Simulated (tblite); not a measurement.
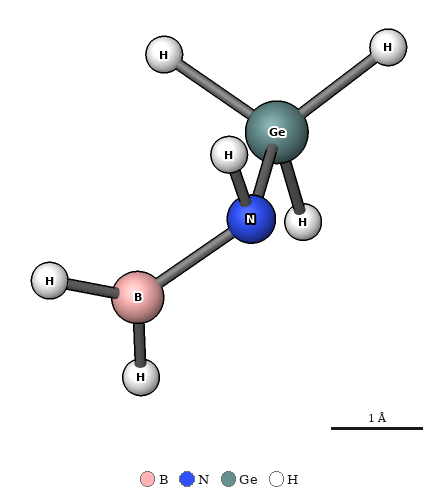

Fig. 1: The structure as given in the input (ball-and-stick view, seen at a tilt). Sticks mark near contacts. Bond lengths as drawn: B–H 1.18 to 1.19 Å, B–N 1.53 Å, Ge–H 1.54 to 1.55 Å, Ge–N 1.85 Å and H–N 1.05 Å.

## Geometry relaxation of GeBNH6

The run: geometry relaxation of GeBNH6, SMILES B[NH][GeH3]. Method and program: GFN2-xTB geometry optimisation, gas phase (tblite 0.8.0).

It belongs to a series of runs on one base structure; here: H on N replaced by BH2.

### Input file
```
{"job": {"kind": "relax", "xc": "GFN2-xTB", "basis": "xTB"}, "charge": 0, "multiplicity": 1}
B      1.465900    -0.345100    -0.206100
N      0.530100     0.763500     0.287500
Ge    -1.207300     0.181200     0.012300
H      1.493500    -0.598400    -1.365300
H      2.174900    -0.908700     0.551800
H      0.659400     0.823900     1.329100
H     -1.455500    -1.151700     0.748100
H     -1.450600    -0.007500    -1.505800
H     -2.196900     1.248900     0.550500
```

The first line tells a small driver script what to run in tblite; the rest is the geometry in Å.

Hardware: 1 CPU thread, shared host.

Command:
```bash
OMP_NUM_THREADS=1 python <driver script> task.json out
```

### What the program printed
```
step      E/eV     max force
  0    -248.64608    3.044
  1    -248.83215    1.868
  2    -248.93160    1.630
  3    -248.97623    0.906
  4    -249.01929    0.643
  5    -249.03116    0.593
  6    -249.06591    0.531
  7    -249.08189    0.566
  8    -249.11965    0.726
  9    -249.14316    0.704
 10    -249.18004    0.465
 11    -249.20463    0.459
 12    -249.23739    0.567
 13    -249.28466    0.599
 14    -249.32590    0.439
 15    -249.34756    0.471
 16    -249.35193    0.568
 17    -249.36276    0.282
 18    -249.36754    0.232
 19    -249.37388    0.169
 20    -249.37721    0.188
 21    -249.38166    0.183
 22    -249.38445    0.142
 23    -249.38593    0.092
 24    -249.38653    0.072
 25    -249.38718    0.071
 26    -249.38755    0.055
 27    -249.38770    0.034
 28    -249.38778    0.036
 29    -249.38789    0.035
 30    -249.38799    0.031
 31    -249.38806    0.022
 32    -249.38809    0.014
 33    -249.38811    0.013
 34    -249.38814    0.019
 35    -249.38818    0.021
 36    -249.38824    0.027
 37    -249.38830    0.032
 38    -249.38837    0.029
 39    -249.38844    0.024
 40    -249.38852    0.027
 41    -249.38861    0.028
 42    -249.38871    0.028
 43    -249.38879    0.022
 44    -249.38885    0.020
 45    -249.38890    0.022
 46    -249.38896    0.025
 47    -249.38905    0.026
 48    -249.38912    0.021
 49    -249.38917    0.016
 50    -249.38919    0.018
 51    -249.38924    0.024
 52    -249.38935    0.035
 53    -249.38961    0.056
 54    -249.39015    0.066
 55    -249.39061    0.083
 56    -249.39098    0.056
 57    -249.39124    0.058
 58    -249.39161    0.060
 59    -249.39208    0.083
 60    -249.39279    0.087
 61    -249.39337    0.092
 62    -249.39373    0.054
 63    -249.39405    0.087
 64    -249.39438    0.080
 65    -249.39525    0.047
 66    -249.39557    0.025
 67    -249.39560    0.030
 68    -249.39563    0.013
 69    -249.39565    0.015
 70    -249.39565    0.009
```

### Trajectory as extended XYZ (Å, eV, eV/Å), 12 of the 71 frames kept, from step=0 to step=70
```
9
Properties=species:S:1:pos:R:3:forces:R:3 step=0 energy=-248.64608
B     1.4659   -0.3451   -0.2061   -1.0030   1.7050   0.4100
N     0.5301    0.7635    0.2875    1.2760  -2.7000   0.5890
Ge   -1.2073    0.1812    0.0123   -0.4640   0.1860  -0.4350
H     1.4935   -0.5984   -1.3653   -0.1530   0.1500   0.4700
H     2.1749   -0.9087    0.5518   -0.1270   0.2760  -0.1550
H     0.6594    0.8239    1.3291   -0.0970   0.2870  -1.2170
H    -1.4555   -1.1517    0.7481   -0.0330   0.3800  -0.2200
H    -1.4506   -0.0075   -1.5058    0.1370   0.0710   0.6750
H    -2.1969    1.2489    0.5505    0.4640  -0.3550  -0.1180
9
Properties=species:S:1:pos:R:3:forces:R:3 step=6 energy=-249.06591
B     1.4829   -0.3120   -0.1895   -0.0200  -0.1720   0.0520
N     0.4892    0.5403    0.3292    0.3560   0.0080   0.0370
Ge   -1.2482    0.1790   -0.0083   -0.0820   0.0990  -0.2360
H     1.4424   -0.5707   -1.3349   -0.0320  -0.0710   0.1050
H     2.2338   -0.8416    0.5463    0.2620   0.3100  -0.1710
H     0.6638    0.8653    1.2719   -0.0940  -0.0490   0.0800
H    -1.4900   -1.0902    0.7055   -0.3340  -0.3860   0.1450
H    -1.4331    0.0001   -1.4684   -0.0100   0.0130  -0.1120
H    -2.1272    1.2358    0.5503   -0.0450   0.2480   0.1010
9
Properties=species:S:1:pos:R:3:forces:R:3 step=13 energy=-249.28466
B     1.5535   -0.3576   -0.1441   -0.2050   0.3860  -0.0080
N     0.4682    0.3119    0.4281    0.0640  -0.0010   0.0500
Ge   -1.2929    0.1498   -0.0171   -0.3430  -0.1190  -0.0140
H     1.3672   -0.6971   -1.2326    0.0580  -0.4590  -0.3800
H     2.5839   -0.4867    0.3858    0.0680   0.1320   0.1400
H     0.6079    0.8155    1.2907    0.0840  -0.1180   0.2380
H    -1.8369   -1.1339    0.6406    0.0940   0.4110  -0.2030
H    -1.4323    0.0363   -1.5267    0.0190   0.0750   0.3740
H    -2.0049    1.3678    0.5773    0.1610  -0.3070  -0.1970
9
Properties=species:S:1:pos:R:3:forces:R:3 step=19 energy=-249.37388
B     1.5635   -0.3227   -0.1686   -0.0810   0.0040   0.0350
N     0.4653    0.2690    0.4628   -0.0050  -0.1130  -0.0500
Ge   -1.3019    0.1357   -0.0066    0.0020  -0.0100   0.0650
H     1.3792   -0.8405   -1.2051   -0.0060  -0.0090   0.0300
H     2.6312   -0.3168    0.3179   -0.0530   0.1190   0.0410
H     0.6069    0.7473    1.3460    0.0820  -0.1130  -0.0960
H    -1.9375   -1.0918    0.5962    0.0660   0.0730   0.0130
H    -1.4329    0.0648   -1.4876    0.0440   0.0180  -0.0530
H    -1.9602    1.3610    0.5471   -0.0490   0.0310   0.0150
9
Properties=species:S:1:pos:R:3:forces:R:3 step=25 energy=-249.38718
B     1.5634   -0.3288   -0.1740    0.0020  -0.0040   0.0100
N     0.4552    0.2137    0.4721   -0.0420   0.0040  -0.0210
Ge   -1.3089    0.1382   -0.0024   -0.0170   0.0260  -0.0120
H     1.3845   -0.8897   -1.1842    0.0360  -0.0290  -0.0540
H     2.6292   -0.2107    0.2978    0.0230   0.0000   0.0010
H     0.6269    0.6979    1.3422   -0.0140   0.0100   0.0390
H    -1.9666   -1.0706    0.5933   -0.0050  -0.0260   0.0380
H    -1.4163    0.0811   -1.4886    0.0190   0.0070  -0.0040
H    -1.9539    1.3751    0.5460   -0.0020   0.0120   0.0040
9
Properties=species:S:1:pos:R:3:forces:R:3 step=32 energy=-249.38809
B     1.5622   -0.3292   -0.1763    0.0110  -0.0090   0.0010
N     0.4510    0.2125    0.4679    0.0040   0.0030  -0.0090
Ge   -1.3142    0.1407   -0.0020    0.0010  -0.0040  -0.0030
H     1.3971   -0.8923   -1.1903    0.0030   0.0110  -0.0010
H     2.6278   -0.2109    0.2988   -0.0030   0.0040   0.0030
H     0.6207    0.6926    1.3417    0.0000  -0.0060   0.0060
H    -1.9631   -1.0704    0.6042   -0.0100   0.0060   0.0060
H    -1.4103    0.0835   -1.4889   -0.0100  -0.0030   0.0020
H    -1.9578    1.3794    0.5470    0.0040  -0.0020  -0.0040
9
Properties=species:S:1:pos:R:3:forces:R:3 step=38 energy=-249.38837
B     1.5670   -0.3305   -0.1770   -0.0150   0.0240  -0.0080
N     0.4519    0.2095    0.4628   -0.0050  -0.0090   0.0140
Ge   -1.3147    0.1390   -0.0025   -0.0040   0.0020  -0.0040
H     1.4068   -0.8858   -1.1964    0.0110   0.0060   0.0110
H     2.6294   -0.2080    0.3041   -0.0010  -0.0100   0.0000
H     0.6155    0.6834    1.3416    0.0150  -0.0100  -0.0050
H    -1.9709   -1.0631    0.6141    0.0020  -0.0020  -0.0040
H    -1.4168    0.0812   -1.4884   -0.0090  -0.0140  -0.0040
H    -1.9547    1.3803    0.5437    0.0060   0.0120  -0.0010
9
Properties=species:S:1:pos:R:3:forces:R:3 step=45 energy=-249.38890
B     1.5732   -0.3231   -0.1811   -0.0160  -0.0080   0.0100
N     0.4501    0.1994    0.4592   -0.0040   0.0020   0.0040
Ge   -1.3188    0.1380   -0.0041    0.0080   0.0090   0.0060
H     1.4293   -0.8683   -1.2073   -0.0070   0.0080  -0.0100
H     2.6294   -0.2073    0.3148    0.0050   0.0050  -0.0030
H     0.6135    0.6620    1.3444   -0.0110  -0.0110  -0.0060
H    -1.9839   -1.0509    0.6302    0.0100   0.0020  -0.0070
H    -1.4349    0.0655   -1.4896    0.0080  -0.0110   0.0170
H    -1.9443    1.3907    0.5357    0.0060   0.0030  -0.0110
9
Properties=species:S:1:pos:R:3:forces:R:3 step=51 energy=-249.38924
B     1.5746   -0.3208   -0.1826    0.0130   0.0060   0.0000
N     0.4477    0.1920    0.4578    0.0050   0.0010   0.0020
Ge   -1.3200    0.1398   -0.0029   -0.0080  -0.0060   0.0030
H     1.4405   -0.8489   -1.2186   -0.0160  -0.0010  -0.0120
H     2.6283   -0.2075    0.3205   -0.0030  -0.0010  -0.0040
H     0.6077    0.6434    1.3487    0.0010   0.0010   0.0220
H    -1.9874   -1.0422    0.6395   -0.0040   0.0010   0.0150
H    -1.4429    0.0478   -1.4848    0.0140   0.0010  -0.0190
H    -1.9349    1.4023    0.5246   -0.0020  -0.0010  -0.0070
9
Properties=species:S:1:pos:R:3:forces:R:3 step=57 energy=-249.39124
B     1.5793   -0.2845   -0.1996   -0.0080  -0.0150  -0.0010
N     0.4383    0.1442    0.4746    0.0010  -0.0160   0.0100
Ge   -1.3232    0.1318   -0.0047    0.0140   0.0170   0.0030
H     1.4503   -0.7216   -1.2783    0.0300   0.0130  -0.0100
H     2.6253   -0.1984    0.3233    0.0130  -0.0120  -0.0220
H     0.5773    0.5051    1.4095    0.0260   0.0170   0.0190
H    -2.0227   -0.9749    0.7322   -0.0310   0.0230  -0.0090
H    -1.4348   -0.0546   -1.4788    0.0120  -0.0150   0.0100
H    -1.8763    1.4589    0.4238   -0.0570  -0.0120   0.0000
9
Properties=species:S:1:pos:R:3:forces:R:3 step=64 energy=-249.39438
B     1.5774   -0.2645   -0.2089    0.0040   0.0220   0.0130
N     0.4371    0.1108    0.5005    0.0420   0.0030  -0.0120
Ge   -1.3180    0.1307   -0.0020   -0.0550   0.0360   0.0450
H     1.4548   -0.6231   -1.3178   -0.0170   0.0030   0.0170
H     2.6291   -0.2073    0.3059    0.0040  -0.0040   0.0140
H     0.5760    0.4215    1.4552    0.0100  -0.0290  -0.0530
H    -2.0604   -0.9138    0.7846   -0.0030   0.0090  -0.0180
H    -1.4089   -0.1321   -1.4652    0.0110  -0.0060   0.0120
H    -1.8734    1.4838    0.3498    0.0040  -0.0340  -0.0180
9
Properties=species:S:1:pos:R:3:forces:R:3 step=70 energy=-249.39565
B     1.5811   -0.2381   -0.2186   -0.0010   0.0000   0.0010
N     0.4341    0.0789    0.5071    0.0020  -0.0020   0.0040
Ge   -1.3212    0.1300    0.0040    0.0000   0.0020  -0.0030
H     1.4641   -0.5254   -1.3481    0.0000   0.0000   0.0050
H     2.6279   -0.2106    0.3090    0.0040   0.0000  -0.0020
H     0.5720    0.3240    1.4798   -0.0020  -0.0040  -0.0030
H    -2.0927   -0.8549    0.8359    0.0080   0.0030   0.0000
H    -1.4029   -0.2076   -1.4437   -0.0070   0.0030   0.0000
H    -1.8488    1.5096    0.2766   -0.0040  -0.0020  -0.0040
```

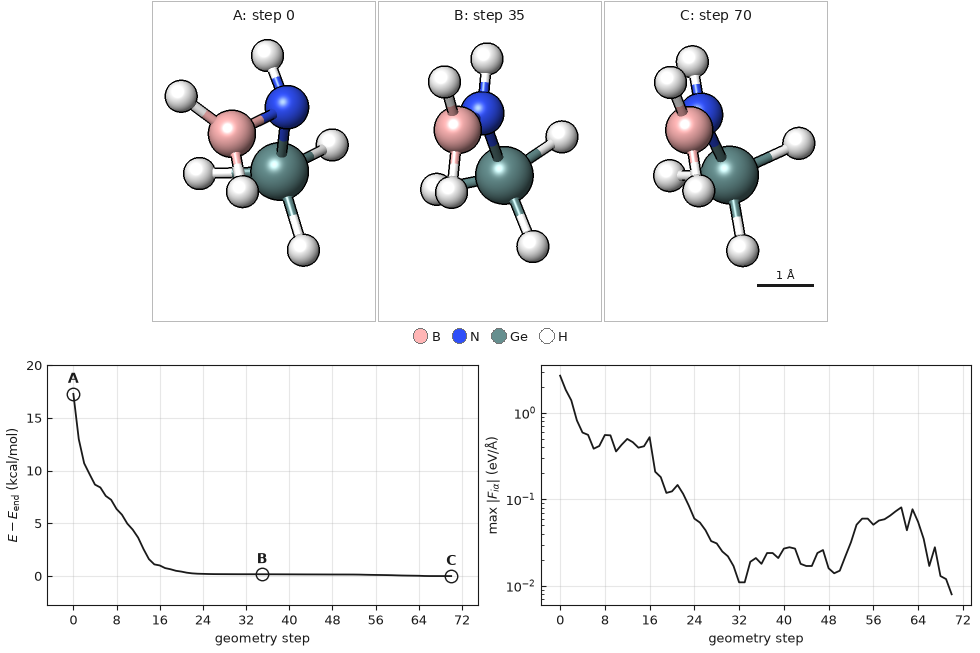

Fig. 2: Frames of the relaxation (ball-and-stick view, seen at an oblique angle) above the curves, on which the letters mark them (steps are counted from 0).

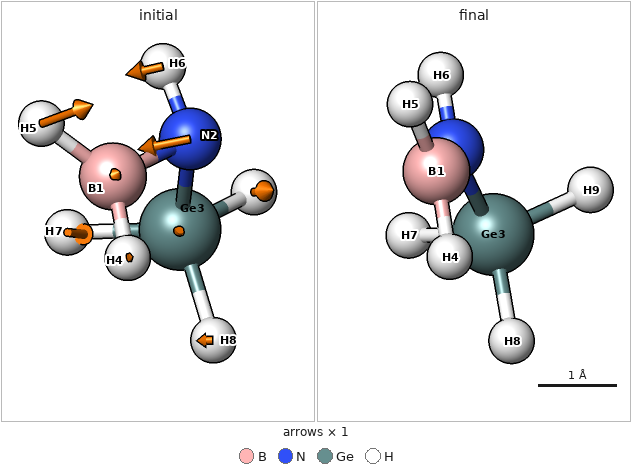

Fig. 3: Before (left) and after (right) the relaxation, at one scale (ball-and-stick view, seen at an oblique angle). The orange arrows give the displacements, at true length. The atom that moves furthest after the best rigid fit is H5 (0.89 Å). Largest moves by element: H 0.89 Å, N 0.72 Å, B 0.16 Å, Ge 0.13 Å. Among the contacts that change: B1–N2 1.532 → 1.394 Å, Ge3–H8 1.549 → 1.489 Å, Ge3–H9 1.552 → 1.502 Å, Ge3–H7 1.543 → 1.502 Å. Among the angles that change: B1–N2–Ge3 107.3° → 130.8°, B1–N2–H6 106.6° → 116.3°, Ge3–N2–H6 106.3° → 112.9°. After 70 geometry steps the energy has fallen by 17.3 kcal/mol. Largest force component: 2.7 eV/Å at the start, 0.008 eV/Å at the end. (Atoms are counted from 1 in the order of the input.)

### Results in brief

| quantity | value |
| --- | --- |
| outcome | converged |
| total energy | −249.3957 eV |
| peak memory | 0.18 GiB |

The GFN2-xTB geometry optimisation behind this (9 atoms in its input) took 0.26 s of wall time on one thread of Intel Xeon at 2.7 GHz. The machine was shared with other jobs.
